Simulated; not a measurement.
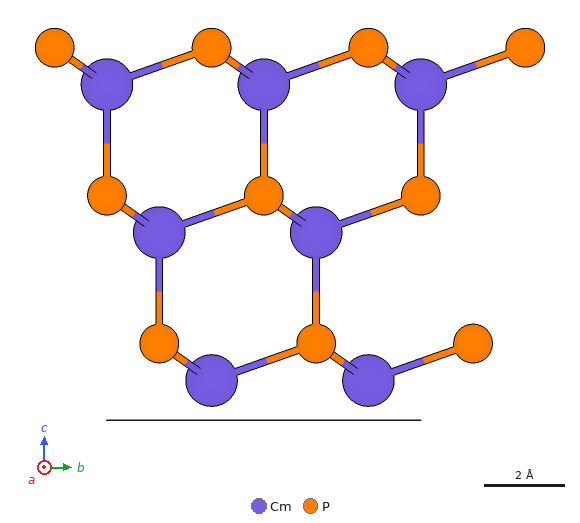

This is the input geometry for a relaxation of a slab of composition CmP (cut from the F-43m phase). A ball-and-stick model of the 2 × 2 repeat of the cell, outlined in the plane, without the vacuum, seen along the a axis.

The slab is the (1 1 1) face of CmP.

All numbers below come from DFT PBE+U, scalar-relativistic, plane waves, PAW.

Input
```yaml
crystal:
  lattice:
    - [4.5435207008, 0.0, 0.0]
    - [-2.2717603504, 3.9348043495, 0.0]
    - [0.0, 0.0, 23.3469805146]
  atoms:
    - { symbol: Cm, position: [0.3333333333, 0.6666666667, 0.3212406844], spin: 7.43 }
    - { symbol: P, position: [0.6666666667, 0.3333333333, 0.3609649768] }
    - { symbol: Cm, position: [0.6666666667, 0.3333333333, 0.4801378538], spin: 7.43 }
    - { symbol: P, position: [0.0, 0.0, 0.5198621462] }
    - { symbol: Cm, position: [0.0, 0.0, 0.6390350232], spin: 7.43 }
    - { symbol: P, position: [0.3333333333, 0.6666666667, 0.6787593156] }
basis:
  ecutwfc: 420
kpoints:
  mp_grid: { grid: [6, 6, 1] }
hamiltonian:
  xc: pbe
  hubbard: { sites: [{ species: Cm, l: f, u_eff: 4.0 }] }
scf:
  occupations: { method: gaussian, width: 0.05 }
  lower_state_search: "off"
output:
  forces: true
  eigenvalues: true
  populations: true
  write_density: true
  write_potential: true
  elf: true
  volumetric_format: npy
magnetization:
  spin_polarized: true
relax:
  adjacent_minimum: "off"
  f_tol: 0.02
  max_steps: 60
efield:
  axis: 3
  dipole_correction: true
  ramp_width: 0.04
checkpoint:
  read: start.run
  write: ck
  compress: false
  write_wavefunctions: false
  write_every: 100000
```

Launched with:
```bash
dft run input.yaml --threads 4 --pin off --max-ram 10240MiB --backend cpu --events-out ev --progress --plain --runs-dir out
```

### What does the optimiser find from here?

The largest move relative to the structure's centre is that of Cm1, 0.25 Å along the normal (+c). Largest moves by element: Cm 0.25 Å, P 0.20 Å. The cell doesn't change. Some distances before and after: Cm1–P2 2.782 → 2.706 Å, P2–Cm3 2.782 → 2.854 Å, Cm5–P6 2.782 → 2.731 Å, Cm3–P4 2.782 → 2.743 Å. Bond angles that change, for instance: Cm1–P2–Cm3 109.5° → 104.2°, P2–Cm1–P2 109.5° → 114.2°, Cm1–P2–Cm1 109.5° → 114.2°. After 3 accepted moves (4 points after the start) the energy has fallen by 0.116 eV per cell of the calculation. The largest force component goes from 0.74 to 0.0042 eV/Å. 1 step only repeated the SCF at the same geometry. The run may lie on a higher electronic state than the lowest, so the end point isn't shown to be the ground-state structure.

The structure at the end:

```
CELL_PARAMETERS angstrom
4.54352 0.00000 0.00000
-2.27176 3.93480 0.00000
0.00000 0.00000 23.34698
ATOMIC_POSITIONS crystal
Cm 0.33333 0.66667 0.33207
P 0.66667 0.33333 0.36046
Cm 0.66667 0.33333 0.48269
P 0.00000 0.00000 0.51699
Cm 0.00000 0.00000 0.63764
P 0.33333 0.66667 0.67015
```

The end point in the same view:

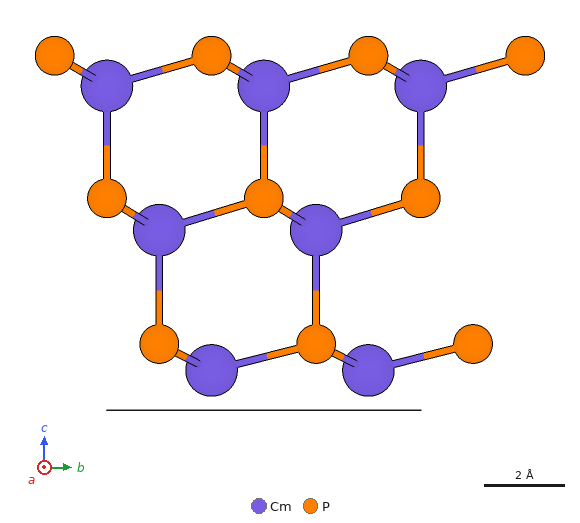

Cost: the PBE+U relaxation behind this (6 atoms in its input) took 25 s (wall time) on 4 threads of Intel Xeon 6975P-C (Granite Rapids), with a peak memory of 1.1 GiB. The host was shared, and the program was a development build.
